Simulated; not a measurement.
# AlFH5NO2: reaction (ligand exchange)

Aim: the minimum-energy path and barrier of the reaction (ligand exchange). The ends are relaxed first, then joined by a nudged elastic band. Meant to form: Al1–F9, H10–N2; to break: Al1–N2, H10–F9. The start is a guess near the saddle point, from which both ends are pulled out.

Method: RKS CAM-B3LYP/def2-SVP.

## (1) Starting point

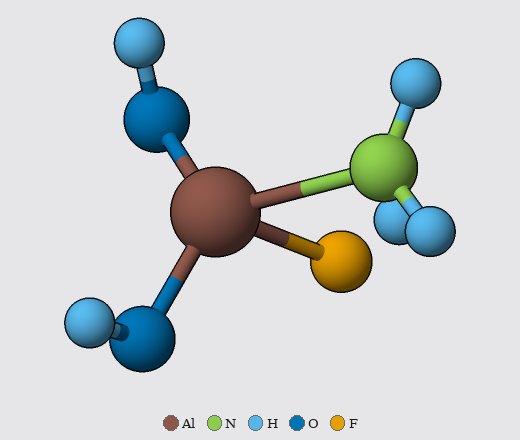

Start, viewed from a free direction; aluminium brown, nitrogen green, hydrogen blue, oxygen blue, fluorine amber.

As a file:

```xyz
10

Al    0.0000    0.0000    0.0000
N     0.0000    0.0000    2.2700
H    -0.8770   -0.2713    2.8000
H     0.8770    0.2713    2.8000
O     1.5415    0.0000   -0.8900
H     1.8414   -0.9519   -1.0449
O    -1.5415    0.0000   -0.8900
H    -2.0512   -0.8467   -0.6815
F    -0.2489    1.8720    0.6275
H    -0.1681    1.2645    1.7547
```

## (2) A restrained relaxation towards end A

Springs on the bonds that form and break draw the guess towards this end; the thresholds are loose.

Input file input.yaml:

```yaml
crystal:
  periodic: [false, false, false]
  atoms:
    - { symbol: Al, position_ang: [0.0, 0.0, 0.0] }
    - { symbol: "N", position_ang: [0.0, 0.0, 2.27] }
    - { symbol: H, position_ang: [-0.877, -0.2713, 2.8] }
    - { symbol: H, position_ang: [0.877, 0.2713, 2.8] }
    - { symbol: O, position_ang: [1.5415, 0.0, -0.89] }
    - { symbol: H, position_ang: [1.8414, -0.9519, -1.0449] }
    - { symbol: O, position_ang: [-1.5415, 0.0, -0.89] }
    - { symbol: H, position_ang: [-2.0512, -0.8467, -0.6815] }
    - { symbol: F, position_ang: [-0.2489, 1.872, 0.6275] }
    - { symbol: H, position_ang: [-0.1681, 1.2645, 1.7547] }
basis:
  gaussian: { orbitals: def2-SVP }
hamiltonian:
  xc: cam_b3lyp
relax:
  f_tol: 0.15
  max_steps: 25
  restrain:
    - { distance: [0, 8], at: 2.89, k: 30.0 }
    - { distance: [9, 1], at: 2.26, k: 30.0 }
    - { distance: [0, 1], at: 1.92, k: 30.0 }
    - { distance: [9, 8], at: 0.92, k: 30.0 }
```

Started as:

```sh
dft run input.yaml --threads 4 --pin off --max-ram 5120MiB --backend cpu --events-out ev --progress --plain --runs-dir out
```

The log of the run, cut to the lines that bear on the results:

```text
Warning: RAYON_NUM_THREADS=4 ignored (pool sized by the plan → 4); use --threads N
[...]
Functional definition: CAM-B3LYP
[...]
1016 factors; integrals over basis functions are off by at most 3.7e-4 eV
316 factors; integrals over basis functions are off by at most 1.0e-6 eV
[...]
mean field -14971.51100656 eV, -550.1928814366 hartree, gradient 3.5e-5 eV, S^2 0.000000; 0 other end points of the search recorded, 0 dependent functions left out
[...]
reference -14971.51113536 eV, -550.1928861699 hartree; 25, 25 occupied and 74, 74 virtual orbitals, 1016 factors
relax step   1: F+E_penalty+E_count = -14971.51100656 eV  Δ(F+E_penalty+E_count) = +0.000e0 eV  max|allowed force component| = 3.691e0 eV/Å  E_restraint = 27.69226934 eV  max|allowed force component, restraints' pulls added| = 2.761e1 eV/Å  Δτ_max = 0.0000 Å  (27 SCF iters, accepted)
[...]
relax step   6: F+E_penalty+E_count = -14972.07877952 eV  Δ(F+E_penalty+E_count) = -2.472e-1 eV  max|allowed force component| = 1.361e0 eV/Å  E_restraint = 0.04196751 eV  max|allowed force component, restraints' pulls added| = 6.678e-1 eV/Å  Δτ_max = 0.2000 Å  (30 SCF iters, accepted)
[...]
relax step   7: F+E_penalty+E_count = -14972.23951205 eV  Δ(F+E_penalty+E_count) = -1.607e-1 eV  max|allowed force component| = 1.598e0 eV/Å  E_restraint = 0.04675171 eV  max|allowed force component, restraints' pulls added| = 5.379e-1 eV/Å  Δτ_max = 0.1999 Å  (30 SCF iters, accepted)
  distance Al 0 - F 8 = 2.8798 Å
  distance H 9 - N 1 = 2.2464 Å
  distance Al 0 - N 1 = 1.8680 Å
  distance H 9 - F 8 = 0.9313 Å
[...]
```

## (3) More of the same log: pulled along the bonds that form and break, towards end A

The log, continued:

```text
1016 factors; integrals over basis functions are off by at most 9.3e-4 eV
316 factors; integrals over basis functions are off by at most 1.2e-6 eV
mean field -14972.33049874 eV, -550.2229972184 hartree, gradient 6.7e-5 eV, S^2 0.000000; 0 other end points of the search recorded, 0 dependent functions left out
the calculation of the forces begins
reference -14972.33062194 eV, -550.2230017462 hartree; 25, 25 occupied and 74, 74 virtual orbitals, 1016 factors
relax step   8: F+E_penalty+E_count = -14972.33049874 eV  Δ(F+E_penalty+E_count) = -9.099e-2 eV  max|allowed force component| = 1.635e0 eV/Å  E_restraint = 0.04733202 eV  max|allowed force component, restraints' pulls added| = 1.467e-1 eV/Å  Δτ_max = 0.1998 Å  (30 SCF iters, accepted)
  distance Al 0 - F 8 = 2.8813 Å
  distance H 9 - N 1 = 2.2424 Å
  distance Al 0 - N 1 = 1.8687 Å
  distance H 9 - F 8 = 0.9318 Å
these checks for a lower state are left out or cut short: starts, cluster_reference, orbital_swaps, neighbouring_geometries, increment
1016 factors; integrals over basis functions are off by at most 9.8e-4 eV
316 factors; integrals over basis functions are off by at most 1.4e-6 eV
mean field evaluation 64: about -14972.1530 eV, gradient 6.8e-1 eV
mean field -14972.16734657 eV, -550.2170014870 hartree, gradient 7.1e-5 eV, S^2 0.000000; 0 other end points of the search recorded, 0 dependent functions left out
the calculation of the forces begins
reference -14972.16747197 eV, -550.2170060954 hartree; 25, 25 occupied and 74, 74 virtual orbitals, 1016 factors
relax step   9: F+E_penalty+E_count = -14972.16734657 eV  Δ(F+E_penalty+E_count) = +1.632e-1 eV  max|allowed force component| = 3.347e0 eV/Å  E_restraint = 0.04157279 eV  max|allowed force component, restraints' pulls added| = 3.347e0 eV/Å  Δτ_max = 0.1930 Å  (31 SCF iters, rejected (line search))
  distance Al 0 - F 8 = 2.8844 Å
  distance H 9 - N 1 = 2.2444 Å
  distance Al 0 - N 1 = 1.8775 Å
  distance H 9 - F 8 = 0.9463 Å
these checks for a lower state are left out or cut short: starts, cluster_reference, orbital_swaps, neighbouring_geometries, increment
1016 factors; integrals over basis functions are off by at most 9.8e-4 eV
316 factors; integrals over basis functions are off by at most 1.2e-6 eV
mean field -14972.32589481 eV, -550.2228280271 hartree, gradient 1.7e-5 eV, S^2 0.000000; 0 other end points of the search recorded, 0 dependent functions left out
the calculation of the forces begins
reference -14972.32601823 eV, -550.2228325629 hartree; 25, 25 occupied and 74, 74 virtual orbitals, 1016 factors
relax step  10: F+E_penalty+E_count = -14972.32589481 eV  Δ(F+E_penalty+E_count) = +4.604e-3 eV  max|allowed force component| = 1.571e0 eV/Å  E_restraint = 0.04492817 eV  max|allowed force component, restraints' pulls added| = 7.705e-1 eV/Å  Δτ_max = 0.0762 Å  (28 SCF iters, rejected (line search))
  distance Al 0 - F 8 = 2.8772 Å
  distance H 9 - N 1 = 2.2452 Å
  distance Al 0 - N 1 = 1.8729 Å
  distance H 9 - F 8 = 0.9398 Å
these checks for a lower state are left out or cut short: starts, cluster_reference, orbital_swaps, neighbouring_geometries, increment
1016 factors; integrals over basis functions are off by at most 9.5e-4 eV
316 factors; integrals over basis functions are off by at most 1.2e-6 eV
mean field -14972.33810209 eV, -550.2232766366 hartree, gradient 7.1e-5 eV, S^2 0.000000; 0 other end points of the search recorded, 0 dependent functions left out
the calculation of the forces begins
reference -14972.33822560 eV, -550.2232811753 hartree; 25, 25 occupied and 74, 74 virtual orbitals, 1016 factors
relax step  11: F+E_penalty+E_count = -14972.33810209 eV  Δ(F+E_penalty+E_count) = -7.603e-3 eV  max|allowed force component| = 1.585e0 eV/Å  E_restraint = 0.04396814 eV  max|allowed force component, restraints' pulls added| = 1.754e-1 eV/Å  Δτ_max = 0.0371 Å  (25 SCF iters, accepted)
  distance Al 0 - F 8 = 2.8800 Å
  distance H 9 - N 1 = 2.2445 Å
  distance Al 0 - N 1 = 1.8707 Å
  distance H 9 - F 8 = 0.9328 Å
these checks for a lower state are left out or cut short: starts, cluster_reference, orbital_swaps, neighbouring_geometries, increment
1016 factors; integrals over basis functions are off by at most 9.6e-4 eV
316 factors; integrals over basis functions are off by at most 1.3e-6 eV
mean field -14972.35599908 eV, -550.2239343387 hartree, gradient 9.0e-6 eV, S^2 0.000000; 0 other end points of the search recorded, 0 dependent functions left out
the calculation of the forces begins
reference -14972.35612277 eV, -550.2239388842 hartree; 25, 25 occupied and 74, 74 virtual orbitals, 1016 factors
relax step  12: F+E_penalty+E_count = -14972.35599908 eV  Δ(F+E_penalty+E_count) = -1.790e-2 eV  max|allowed force component| = 1.602e0 eV/Å  E_restraint = 0.04521766 eV  max|allowed force component, restraints' pulls added| = 1.275e-1 eV/Å  Δτ_max = 0.0998 Å  (29 SCF iters, accepted)
  distance Al 0 - F 8 = 2.8798 Å
  distance H 9 - N 1 = 2.2452 Å
  distance Al 0 - N 1 = 1.8696 Å
  distance H 9 - F 8 = 0.9324 Å
1016 factors; integrals over basis functions are off by at most 9.6e-4 eV
316 factors; integrals over basis functions are off by at most 1.3e-6 eV
mean field evaluation 96: about -14972.3557 eV, gradient 3.6e-1 eV
mean field -14972.35599908 eV, -550.2239343387 hartree, gradient 9.0e-6 eV, S^2 0.000000; 1 other end points of the search recorded, 0 dependent functions left out
the calculation of the forces begins
reference -14972.35612277 eV, -550.2239388842 hartree; 25, 25 occupied and 74, 74 virtual orbitals, 1016 factors
Total energy: -14972.35612277 eV, -550.2239388842 hartree
Atom 0 at     0.047394    -0.322799     0.219895 Å, force    -0.123245     0.424907     1.502748 eV/Å
Atom 1 at    -0.051743    -0.119371     2.075764 Å, force     0.045923     0.265016    -1.602064 eV/Å
Atom 2 at    -0.875265    -0.381466     2.609411 Å, force     0.012292     0.008730    -0.021070 eV/Å
Atom 3 at     0.782405    -0.287266     2.630999 Å, force     0.012416     0.006562     0.003934 eV/Å
Atom 4 at     1.610495    -0.349950    -0.420724 Å, force    -0.003476    -0.050389    -0.093040 eV/Å
Atom 5 at     1.819621    -0.468749    -1.351384 Å, force    -0.013874     0.050872     0.103893 eV/Å
Atom 6 at    -1.305970    -0.621189    -0.751091 Å, force    -0.022556    -0.011597     0.093240 eV/Å
Atom 7 at    -2.225144    -0.662451    -0.479656 Å, force     0.041899     0.017992    -0.052844 eV/Å
Atom 8 at    -0.255935     2.500461     0.700058 Å, force     0.008115    -0.169147    -0.247298 eV/Å
Atom 9 at    -0.172659     2.050679     1.512529 Å, force     0.042507    -0.542946     0.312501 eV/Å
Dipole moment:    -0.252029    -0.334361     0.358192 e Å
```

It took 28 s on 4 threads of Arm Neoverse N1, shared host; peak memory 0.24 GiB.

Step by step:

```csv
step,energy from step 1 (eV),largest force component (eV/Å)
1,0.0000,3.6910
2,0.4735,3.0221
3,0.5383,2.6744
4,0.2001,2.3166
5,-0.3205,1.0930
6,-0.5678,1.3610
7,-0.7285,1.5979
8,-0.8195,1.6355
9x,-0.6563,3.3470
10x,-0.8149,1.5713
11,-0.8271,1.5846
12,-0.8450,1.6021
```

Step 1 is the start. 2 steps were tried and not accepted (9, 10; marked x where the table lists them). Energies and forces in the table leave out the springs, which the log lists apart; the run stops on the force with the springs' pull added.

After: Bond lengths: Al1–N2 1.870 Å, N2–H3 1.016 Å, N2–H4 1.016 Å, Al1–O5 1.690 Å, O5–H6 0.961 Å, Al1–O7 1.692 Å, O7–H8 0.959 Å, F9–H10 0.932 Å. Angles: Al1–N2–H3 122.4°, Al1–N2–H4 118.7°, H3–N2–H4 109.6°, N2–Al1–O5 115.3°, N2–Al1–O7 123.1°, O5–Al1–O7 121.3°, Al1–O5–H6 124.8°, Al1–O7–H8 127.7°.

Pairs that crossed the distance rule for bonds on the way: came closer F9–H10; moved apart Al1–F9.

## (4) End point A

It starts where the restrained run ended.

Input file input.yaml:

```yaml
crystal:
  periodic: [false, false, false]
  atoms:
    - { symbol: Al, position_ang: [0.047394, -0.322799, 0.219895] }
    - { symbol: "N", position_ang: [-0.051743, -0.119371, 2.075764] }
    - { symbol: H, position_ang: [-0.875265, -0.381466, 2.609411] }
    - { symbol: H, position_ang: [0.782405, -0.287266, 2.630999] }
    - { symbol: O, position_ang: [1.610495, -0.34995, -0.420724] }
    - { symbol: H, position_ang: [1.819621, -0.468749, -1.351384] }
    - { symbol: O, position_ang: [-1.30597, -0.621189, -0.751091] }
    - { symbol: H, position_ang: [-2.225144, -0.662451, -0.479656] }
    - { symbol: F, position_ang: [-0.255935, 2.500461, 0.700058] }
    - { symbol: H, position_ang: [-0.172659, 2.050679, 1.512529] }
basis:
  gaussian: { orbitals: def2-SVP }
hamiltonian:
  xc: cam_b3lyp
relax:
  f_tol: 0.03
  max_steps: 50
```

Started as:

```sh
dft run input.yaml --threads 4 --pin off --max-ram 5120MiB --backend cpu --events-out ev --progress --plain --runs-dir out
```

The log of the run, cut to the lines that bear on the results:

```text
Warning: RAYON_NUM_THREADS=4 ignored (pool sized by the plan → 4); use --threads N
[...]
[... 1 set-up line as earlier in the session ...]
[...]
1012 factors; integrals over basis functions are off by at most 5.0e-4 eV
316 factors; integrals over basis functions are off by at most 1.3e-6 eV
[...]
mean field -14972.35599705 eV, -550.2239342641 hartree, gradient 1.2e-5 eV, S^2 0.000000; 0 other end points of the search recorded, 0 dependent functions left out
[...]
relax step  11: F+E_penalty+E_count = -14974.53285167 eV  Δ(F+E_penalty+E_count) = -9.976e-2 eV  max|allowed force component| = 4.512e-1 eV/Å  Δτ_max = 0.0997 Å  (29 SCF iters, accepted)
[...]
relax step  12: F+E_penalty+E_count = -14974.60496394 eV  Δ(F+E_penalty+E_count) = -7.211e-2 eV  max|allowed force component| = 4.641e-1 eV/Å  Δτ_max = 0.1487 Å  (29 SCF iters, accepted)
[...]
1013 factors; integrals over basis functions are off by at most 1.0e-3 eV
316 factors; integrals over basis functions are off by at most 1.1e-6 eV
[...]
```

## (5) The log goes on: end point A relaxed

Output, continued, cut to the lines that bear on the results:

```text
mean field -14974.66675465 eV, -550.3088530398 hartree, gradient 1.0e-5 eV, S^2 0.000000; 0 other end points of the search recorded, 0 dependent functions left out
[...]
reference -14974.66687676 eV, -550.3088575273 hartree; 25, 25 occupied and 74, 74 virtual orbitals, 1013 factors
[...]
Atom 6 at    -1.466768    -0.657307    -0.255136 Å, force    -0.002433    -0.001645     0.001334 eV/Å
Atom 7 at    -2.187096    -0.414189    -0.838700 Å, force    -0.004713    -0.001092    -0.002316 eV/Å
Atom 8 at    -0.343432     1.980062    -0.187744 Å, force     0.000846    -0.000732     0.002450 eV/Å
Atom 9 at    -0.092378     1.142693     2.493443 Å, force     0.000123     0.000113    -0.002486 eV/Å
Dipole moment:    -0.029147    -0.163168     0.722832 e Å
```

Wall time 49 s (4 threads of Arm Neoverse N1, shared host); peak memory 0.24 GiB.

Step by step:

```csv
step,energy from step 1 (eV),largest force component (eV/Å)
1,0.0000,1.6020
2,-0.2459,0.7029
3,-0.4683,0.8671
4,-0.6991,0.9463
5,-0.8095,2.6798
6,-1.3777,1.8249
7,-1.4702,7.6658
8,-1.9896,1.7865
9x,-1.9331,1.4199
10,-2.0771,0.6770
11,-2.1769,0.4512
12,-2.2490,0.4641
13,-2.3108,0.1759
14,-2.3229,0.1215
15,-2.3241,0.4065
16x,-2.3240,0.1818
17,-2.3299,0.0765
18,-2.3305,0.0505
19,-2.3311,0.0406
20,-2.3313,0.0047
```

Step 1 is the start. 2 steps were tried and not accepted (9, 16; marked x where the table lists them).

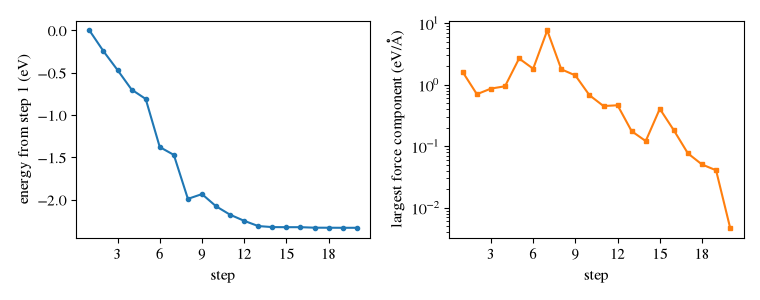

Energy and largest force along the relaxation.

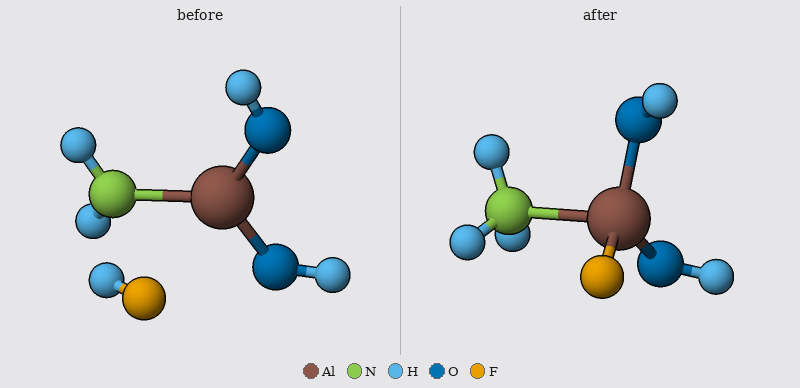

Before and after, at one scale.

After: Bond lengths: Al1–N2 1.999 Å, N2–H3 1.021 Å, N2–H4 1.022 Å, Al1–O5 1.716 Å, O5–H6 0.958 Å, Al1–O7 1.716 Å, O7–H8 0.958 Å, Al1–F9 1.680 Å, N2–H10 1.021 Å. Angles: Al1–N2–H3 110.0°, Al1–N2–H4 106.8°, Al1–N2–H10 112.3°, H3–N2–H4 109.4°, H3–N2–H10 109.1°, H4–N2–H10 109.2°, N2–Al1–O5 94.6°, N2–Al1–O7 101.1°, N2–Al1–F9 101.9°, O5–Al1–O7 120.2°, O5–Al1–F9 117.1°, O7–Al1–F9 115.2°, Al1–O5–H6 125.3°, Al1–O7–H8 124.2°.

Pairs that crossed the distance rule for bonds on the way: came closer Al1–F9, N2–H10; moved apart F9–H10.

(Continued in part 2 of 4.)
